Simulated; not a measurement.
C₂H₈FNSi₂

```xyz
14

N    -1.9438   -0.8060   -0.4231
Si   -0.2333   -0.4271   -0.3530
Si    0.5988   -1.5265    1.5603
C     0.2403    1.3925   -0.2852
C     0.9568    1.9776   -1.2606
F     1.3242    3.2706   -1.2383
H    -2.4867   -0.4350   -1.2094
H    -2.4877   -0.7143    0.4396
H     0.4083   -0.9669   -1.6070
H     0.4055   -3.0178    1.4737
H    -0.1289   -1.0344    2.7881
H     2.0661   -1.2420    1.7482
H    -0.0538    2.0296    0.5688
H     1.3212    1.4706   -2.1731
```

Computed with an electronic-structure code, RKS PBE/def2-SVP.

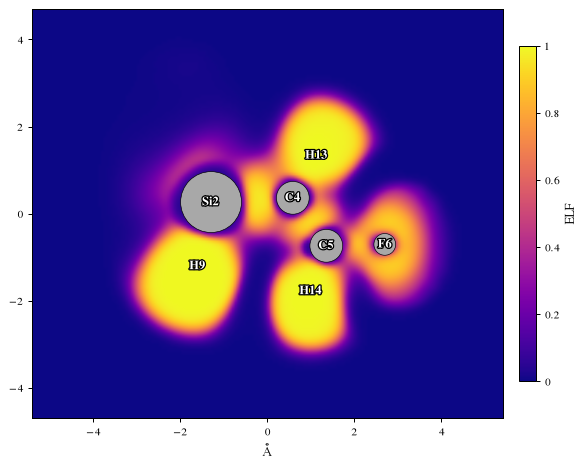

Figure 1. Electron localisation function on the plane of atoms C5, C4 and H13. Grey discs cover the atomic cores.

What does the map show?

Answer.
- Atoms in the plane: Si, C, F and H.
- C–C (1.34 Å): the ELF peaks at about 0.90 between the atoms; a multiple bond.
- C–F (1.34 Å): the ELF peaks at about 0.85 between the atoms; a shared but strongly polarised pair.
- C–Si (1.88 Å): the ELF peaks at about 0.95 between the atoms: a covalent bond.
- C–H (1.11 Å): the ELF climbs to about 1 towards the hydrogen, as it does in any bond to H: a covalent bond by its length.
- The ELF also peaks beside F6, away from the bonds: lone-pair regions.

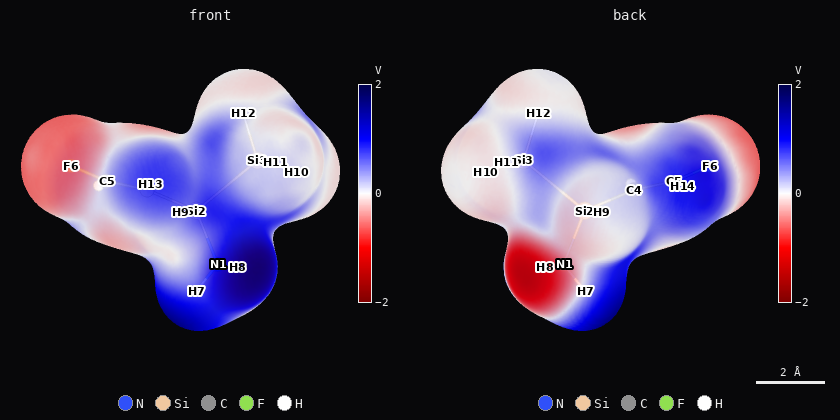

Figure 2. The molecular electrostatic potential painted on the density surface at 0.002 e/bohr³, seen from the front and from behind; red is negative and blue positive.

Which sites attract a positive test charge, and which a negative one?

Answer. A positive charge is drawn to the negative regions and a negative charge to the positive ones. The most negative region (about −1.3 V) lies over N1, the most positive (about +1.6 V) over H7 and H8. N1 is a likely acceptor of a hydrogen bond.

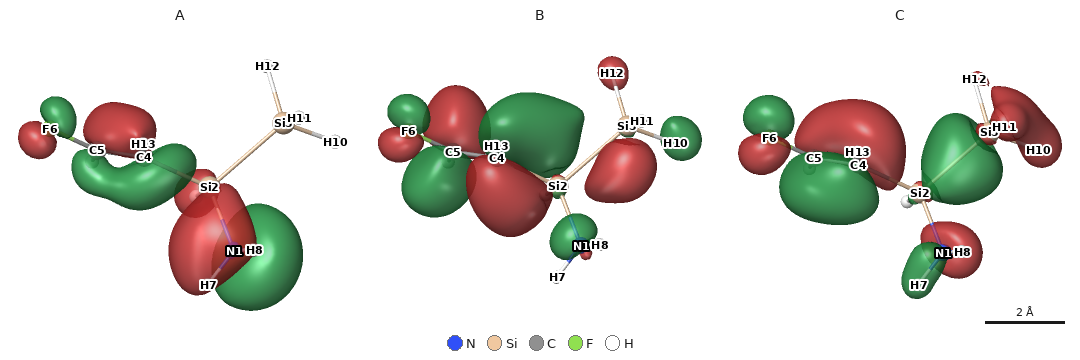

Figure 3. Three frontier orbitals at ±0.08 Å⁻³ᐟ² (green and red are the two phases), in no order.

Order the three orbitals by energy and name them.

Answer. C is the HOMO−1 (−6.29 eV). By Hirshfeld shares it lies mainly on C4 (about 30 %), C5 (about 20 %), Si3 (about 15 %), Si2 (about 10 %) and F6 (about 10 %). A is the HOMO (−5.85 eV). Its weight (Hirshfeld) is mainly on N1 (about 60 %) and C4 (about 10 %). B is the LUMO (−1.32 eV). Its weight (Hirshfeld) is mainly on C5 (about 30 %), C4 (about 20 %), Si2 (about 15 %), Si3 (about 10 %) and F6 (about 10 %).

What is the HOMO–LUMO gap?

Answer. 4.53 eV between the orbital energies.

Cost: the PBE/def2-SVP relaxation behind this (14 atoms in its input) took 45 s (wall time) on 2 threads of Arm Neoverse V1, with a peak memory of 0.18 GiB. Launch command: `dft run input.yaml --threads 2 --pin off --max-ram 3072MiB --backend cpu --events-out ev --progress --plain --runs-dir out`. The host was shared with other jobs. The program was a development build.
